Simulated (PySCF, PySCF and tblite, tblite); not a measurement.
# C4H7B2Cl: a path driven as rotation about a bond, and NMR exchange, part 2 of 2

PySCF and tblite. Atoms count from 0. The steps go on from the part before.

### Step 10. Single-point energy, saddle of leg 1: PBE0/pcSseg-1 in cyclohexane

The job: settings as JSON, then the geometry in Å.

```
{"job": {"kind": "sp", "xc": "PBE0", "basis": "pcSseg-1", "solvent": "cyclohexane", "pop": false}, "charge": 0, "multiplicity": 1}
B     -2.217163     0.684423    -0.343656
C     -0.715970     0.346167    -0.178433
C      0.318653     1.116998    -0.606214
B      1.664281     0.448643    -0.261234
Cl     3.229980     1.032991    -0.594560
C      1.296741    -0.907611     0.474676
C     -0.242967    -0.915290     0.496565
H     -3.032613    -0.049412     0.060934
H     -2.533198     1.675877    -0.874232
H      0.138658     2.054519    -1.109874
H      1.698841    -0.965339     1.487495
H      1.681230    -1.789553    -0.040267
H     -0.634355    -0.950381     1.515304
H     -0.652119    -1.782031    -0.026504
```

The log of the run:

```text
coarse grid: 12480 points
cycle   1  E = -666.0168733054  dE =  8.368e-01  |g| = 3.597e-01  |ddm| = 3.344e+00
cycle   2  E = -666.0178636280  dE = -9.903e-04  |g| = 3.707e-01  |ddm| = 6.693e-01
cycle   3  E = -666.0530621964  dE = -3.520e-02  |g| = 4.876e-02  |ddm| = 3.553e-01
cycle   4  E = -666.0535951287  dE = -5.329e-04  |g| = 2.183e-02  |ddm| = 7.011e-02
cycle   5  E = -666.0536971254  dE = -1.020e-04  |g| = 7.686e-03  |ddm| = 2.432e-02
cycle   6  E = -666.0537111964  dE = -1.407e-05  |g| = 2.867e-03  |ddm| = 8.543e-03
cycle   7  E = -666.0537132201  dE = -2.024e-06  |g| = 6.093e-04  |ddm| = 2.753e-03
final grid: 116600 points
cycle   8  E = -666.0912285364  dE = -4.022e-05  |g| = 7.327e-03  |ddm| = 3.046e-02
cycle   9  E = -666.0912240166  dE =  4.520e-06  |g| = 8.354e-03  |ddm| = 1.433e-02
cycle  10  E = -666.0912422886  dE = -1.827e-05  |g| = 8.845e-04  |ddm| = 7.874e-03
cycle  11  E = -666.0912424508  dE = -1.622e-07  |g| = 1.954e-04  |ddm| = 9.843e-04
cycle  12  E = -666.0912424586  dE = -7.808e-09  |g| = 1.058e-04  |ddm| = 2.577e-04
cycle  13  E = -666.0912424615  dE = -2.885e-09  |g| = 2.253e-05  |ddm| = 9.785e-05
cycle  14  E = -666.0912424616  dE = -1.212e-10  |g| = 5.833e-06  |ddm| = 2.381e-05
converged SCF energy = -666.0912424616
```

It took 8.3 s on 1 thread of Arm Neoverse V1, shared host; peak memory 0.69 GiB.

Key values: HOMO -8.13 eV, LUMO -2.82 eV; dipole 1.35 D.

Single-point energy, minimum 1: PBE0/pcSseg-1 in cyclohexane:

The job: settings as JSON, then the geometry in Å.

```
{"job": {"kind": "sp", "xc": "PBE0", "basis": "pcSseg-1", "solvent": "cyclohexane", "pop": false}, "charge": 0, "multiplicity": 1}
B     -2.210487     0.690723    -0.351932
C     -0.713453     0.333256    -0.211168
C      0.321785     1.128576    -0.587687
B      1.664396     0.468762    -0.223803
Cl     3.231355     1.081272    -0.497891
C      1.296401    -0.922578     0.444226
C     -0.243335    -0.936984     0.451051
H     -2.993507     0.226239     0.381788
H     -2.558634     1.432507    -1.184361
H      0.142912     2.078641    -1.068058
H      1.687956    -1.029829     1.456940
H      1.690266    -1.775071    -0.111693
H     -0.642537    -0.979514     1.466334
H     -0.645551    -1.801263    -0.081601
```

The log of the run:

```text
coarse grid: 12480 points
cycle   1  E = -666.0165238708  dE =  8.398e-01  |g| = 3.623e-01  |ddm| = 3.342e+00
cycle   2  E = -666.0165678952  dE = -4.402e-05  |g| = 3.778e-01  |ddm| = 6.793e-01
cycle   3  E = -666.0530811926  dE = -3.651e-02  |g| = 5.111e-02  |ddm| = 3.655e-01
cycle   4  E = -666.0536457323  dE = -5.645e-04  |g| = 2.475e-02  |ddm| = 7.340e-02
cycle   5  E = -666.0537787391  dE = -1.330e-04  |g| = 9.288e-03  |ddm| = 2.725e-02
cycle   6  E = -666.0538003114  dE = -2.157e-05  |g| = 2.613e-03  |ddm| = 9.671e-03
cycle   7  E = -666.0538019263  dE = -1.615e-06  |g| = 5.878e-04  |ddm| = 2.621e-03
final grid: 116600 points
cycle   8  E = -666.0911018859  dE = -4.013e-05  |g| = 7.343e-03  |ddm| = 3.101e-02
cycle   9  E = -666.0910973929  dE =  4.493e-06  |g| = 8.351e-03  |ddm| = 1.442e-02
cycle  10  E = -666.0911156633  dE = -1.827e-05  |g| = 8.787e-04  |ddm| = 8.000e-03
cycle  11  E = -666.0911158254  dE = -1.621e-07  |g| = 1.512e-04  |ddm| = 9.590e-04
cycle  12  E = -666.0911158300  dE = -4.615e-09  |g| = 7.760e-05  |ddm| = 2.074e-04
cycle  13  E = -666.0911158315  dE = -1.525e-09  |g| = 2.427e-05  |ddm| = 7.986e-05
cycle  14  E = -666.0911158317  dE = -1.437e-10  |g| = 6.246e-06  |ddm| = 2.459e-05
converged SCF energy = -666.0911158317
```

Wall time 8.3 s (1 thread of Arm Neoverse V1, shared host); peak memory 0.69 GiB.

In short: HOMO -8.02 eV, LUMO -2.71 eV; dipole 1.52 D.

### Step 11. Barriers, rates and exchange

The job: settings as JSON, then the geometry in Å.

```
{"job": {"smiles": "BC1=CB(Cl)CC1", "charge": 0, "mult": 1, "motion": "rotation", "what": "aryl or vinyl borane", "atoms": [0, 1], "drives": [{"terms": [["t", [7, 0, 1, 2], 0.25], ["t", [7, 0, 1, 6], 0.25], ["t", [8, 0, 1, 2], 0.25], ["t", [8, 0, 1, 6], 0.25]], "by": 180, "n": 12}], "study": "path", "level": {"kind": "nmr", "xc": "PBE0", "basis": "pcSseg-1", "solvent": "cyclohexane"}, "fields": [100, 250, 700], "first": 4, "seed": 651, "kind": "path"}, "charge": 0, "multiplicity": 1}
B     -2.215820     0.682366    -0.352470
C     -0.715836     0.353559    -0.167056
C      0.317839     1.106372    -0.627233
B      1.662643     0.433591    -0.291783
Cl     3.228078     1.002814    -0.652546
C      1.296756    -0.900608     0.484514
C     -0.242745    -0.902793     0.518074
H     -3.021084    -0.152969    -0.207493
H     -2.542650     1.765436    -0.643341
H      0.137251     2.035383    -1.146260
H      1.707386    -0.930107     1.495082
H      1.673289    -1.798707    -0.007672
H     -0.627290    -0.929486     1.539747
H     -0.658357    -1.771347     0.003358
```

The log of the run:

```text
stationary points (kcal/mol above the start)
  n  kind          group   xTB      DFT    lowest mode
  0  minimum      C1       0.00     0.00      35.2
  1  saddle       Cs       0.01    -0.03     -49.7
  2  intermediate C1      -0.00     0.05      65.1
  3  saddle       Cs       0.62     1.17    -133.1
  4  minimum      C1      -0.00     0.00      52.6

GFN2-xTB energies: T/K, barrier G, reaction G (kcal/mol), k forward, k back (1/s)
 150.00     0.51     0.05   8.21e+11    9.6e+11
 200.00     0.61     0.06    1.2e+12    1.4e+12
 250.00     0.71     0.07   1.53e+12   1.78e+12
 298.15     0.82     0.09   1.82e+12   2.11e+12
 350.00     0.95     0.10    2.1e+12   2.42e+12
 400.00     1.08     0.11   2.34e+12   2.69e+12
 500.00     1.35     0.14   2.78e+12   3.18e+12

PBE0/pcSseg-1 + D3(BJ), IEF-PCM cyclohexane energies: T/K, barrier G, reaction G (kcal/mol), k forward, k back (1/s)
 150.00     1.06     0.05    1.7e+11   2.01e+11
 200.00     1.16     0.06   4.08e+11    4.8e+11
 250.00     1.26     0.08   6.92e+11   8.09e+11
 298.15     1.37     0.09   9.74e+11   1.13e+12
 350.00     1.50     0.10   1.27e+12   1.47e+12
 400.00     1.63     0.12   1.54e+12   1.78e+12
 500.00     1.90     0.14   2.04e+12   2.34e+12
```

Barriers by level (kcal/mol; entropies in cal/(mol K)). Zero-point and thermal terms come from xTB in every row. ΔG‡ leaves symmetry out; the rate counts equivalent paths (a factor of 2) and all 2 saddles; effective ΔG‡, where given, is the barrier that would give that rate by Eyring's equation alone:

```tsv
level	ΔE‡	with zero-point	ΔH‡	ΔS‡	ΔG‡ (298 K)	ΔE of reaction	k at 298 K (1/s)	effective ΔG‡
GFN2-xTB	0.62	0.31	-0.15	-3.3	0.82	0.00	1.8e+12	0.73
PBE0/pcSseg-1 + D3(BJ), IEF-PCM cyclohexane	1.17	0.86	0.40	-3.3	1.37	0.00	9.7e+11	1.10
```

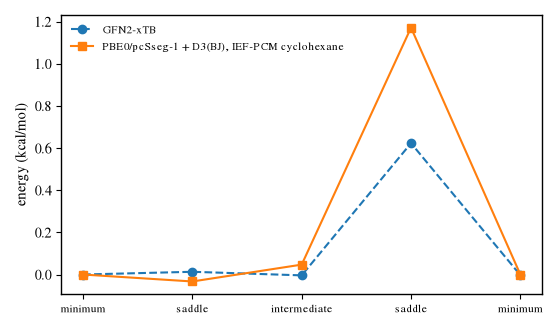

The xTB stationary points, at both levels.

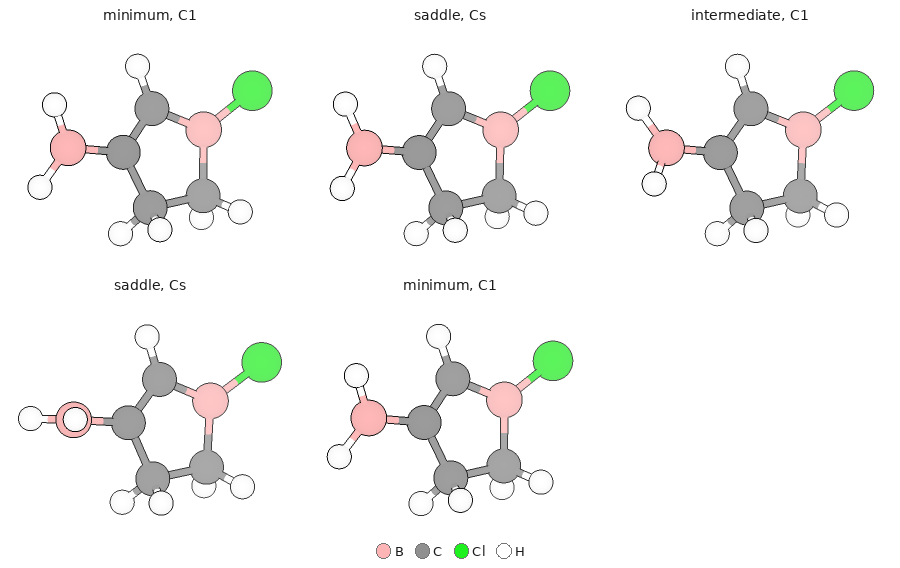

The stationary points in order.

Sites that the driver pairs across this motion, and where their lines would merge (no couplings; faster rotations or exchange between molecules can average them sooner):

```tsv
nucleus	sites: shielding (ppm)	proton frequency (MHz)	spread (Hz)	coalescence (K)	lines at 298 K
¹H	H7: 24.37; H8: 24.25	100	12	below 40	1
¹H	H7: 24.37; H8: 24.25	250	31	below 40	1
¹H	H7: 24.37; H8: 24.25	700	87	below 40	1
```

### Step 12. Nudged elastic band

Changed since step 10:

```diff
@@ -1,2 +1,2 @@
-{"job": {"kind": "sp", "xc": "PBE0", "basis": "pcSseg-1", "solvent": "cyclohexane", "pop": false}, "charge": 0, "multiplicity": 1}
+{"job": {"start": "idpp", "steps": 6, "xc": "GFN2-xTB", "basis": "xTB", "kind": "neb"}, "charge": 0, "multiplicity": 1}
 B     -2.210487     0.690723    -0.351932
```

The log of the run:

```text
image   E - E0 / eV
  0       0.0000
  1       0.0482
  2       0.0823
  3       0.0816
  4       0.0793
  5       0.0476
  6       0.0000
```

This input is unsound on purpose: too few band steps.

The run did not converge, so its numbers are no properties of the molecule.

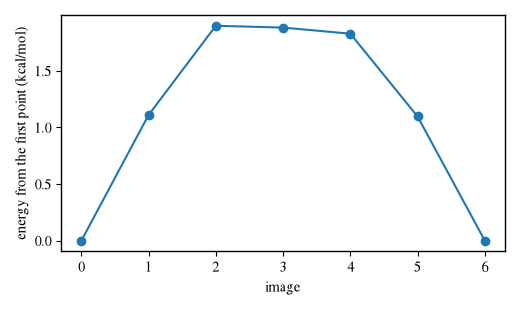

Energy along the band.

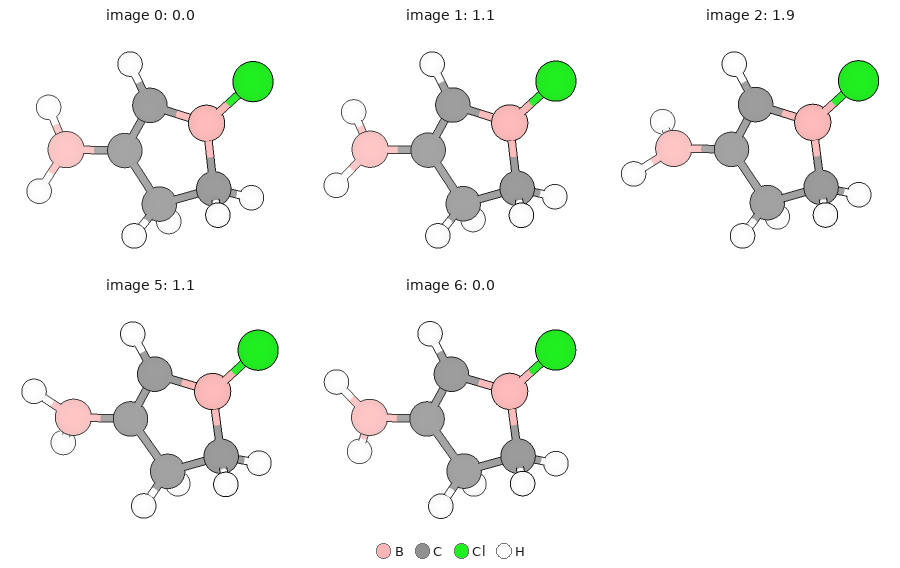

Images along the band, with energies in kcal/mol.

### Step 13. Outcome

What follows sums up all 2 parts.

| quantity | value |
| --- | --- |
| barrier (PBE0/pcSseg-1 + D3(BJ), IEF-PCM cyclohexane) | ΔE‡ 1.2, ΔG‡(298 K) 1.4 kcal/mol |
| barrier (GFN2-xTB) | ΔE‡ 0.6 kcal/mol |
| rate at 298 K | 9.7e+11 s⁻¹ |
| end of the path | the start, renumbered or mirrored |
| stages that failed or stayed incomplete | 1 |

DFT puts the top 1.2 kcal/mol above the start (xTB: 0.6); the rate from the DFT barrier is 9.7e+11 s⁻¹ at 298 K. An error of 1.4 kcal/mol changes that rate tenfold.
